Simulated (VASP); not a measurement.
RuS2

```xyz
6
Lattice="0.0000 0.0000 -5.6804 1.7606 3.0494 0.0000 5.2818 -3.0494 0.0000" Properties=species:S:1:pos:R:3 pbc="T T T"
Ru    0.0000    0.0000    0.0000
Ru    3.5212    0.0000    0.0000
S     5.2818   -1.0165   -4.2489
S     1.7606   -1.0165   -4.2489
S     1.7606    1.0165   -1.4315
S     3.5212   -2.0330   -1.4315
```

Space group P-3m1; a generated structure, not necessarily the stable one; built by placing these elements on a known structure type; not relaxed (largest force 1.6 eV/Å); computed pressure about −12 GPa in this cell; spin-polarised.

These are results of VASP Kohn-Sham DFT of a periodic cell, r2SCAN, VASP PAW PBE potentials, recommended (VASP 6.6.1), not measurements.

Question: What will maps of the valence pseudo-density and spin density show?

Answer: Ru–S (2.49 Å): ρ is about 0.5 e/Å³ halfway.
The spin density sits on Ru: +1.4 μB and −1.4 μB in one cell of 6 atoms: antiferromagnetic in this solution, which needn't be the ground state, with some nearest magnetic neighbours parallel and some opposed. The cell of the calculation (6 atoms) carries 0.0 μB of net spin moment.

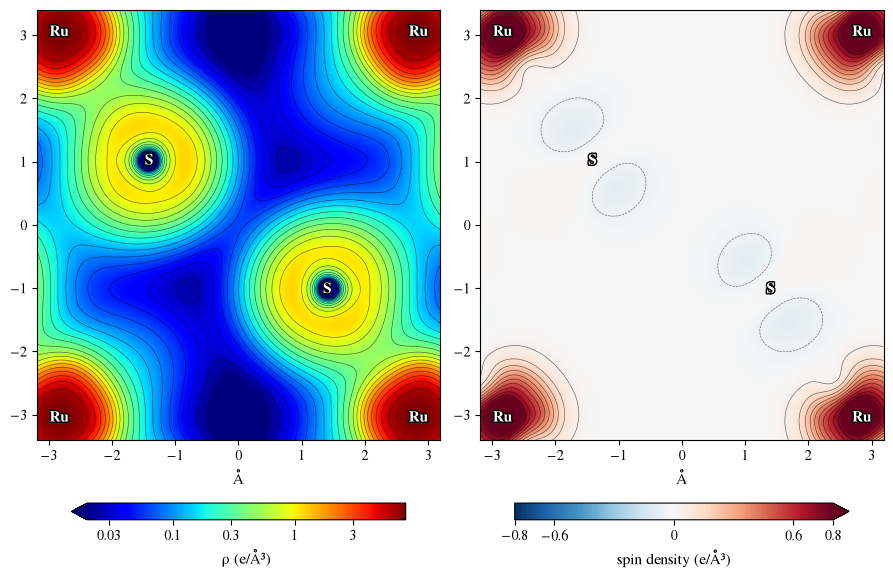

Computed valence pseudo-density and spin density on the (010) plane of the cell of the magnetic structure, in this order. 

Run time: the r2SCAN single point behind this (6 atoms in its input) took 11 min (wall time) on one MPI rank of Intel Xeon Platinum 8488C (Sapphire Rapids). The command was `mpirun -np 1 vasp_std > vasp.out`. The host was shared with other jobs, which can slow a run.
